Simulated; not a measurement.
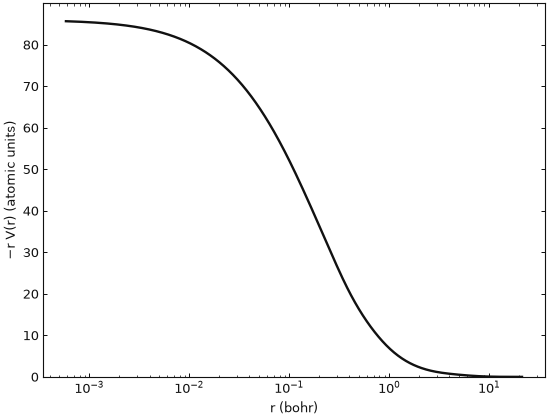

The neutral radon atom; electrons: [Xe] 4f14 5d10 6s2 6p6. Theory: scalar-relativistic Kohn-Sham, LDA (Slater exchange, Perdew-Zunger correlation), spin-polarised, spherical densities, finite nucleus (computed with the in-house radial solver).

The plot shows the screened charge −r V(r) of the Kohn-Sham potential.

Describe it and give its main numbers.

Answer. Close to the nucleus it reaches 85.7, near the nuclear charge 86; inside the finite nucleus, left of the plot, it would fall to zero. It falls through 43, midway between the nuclear and the ionic charge, at r = 0.15 bohr, and stands at 0.00 at the end of the plot (r = 21 bohr); the net charge is 0. The exact potential would level off one unit above the net charge.

Time and hardware: the run behind this took 0.29 s on one thread (processor not recorded).
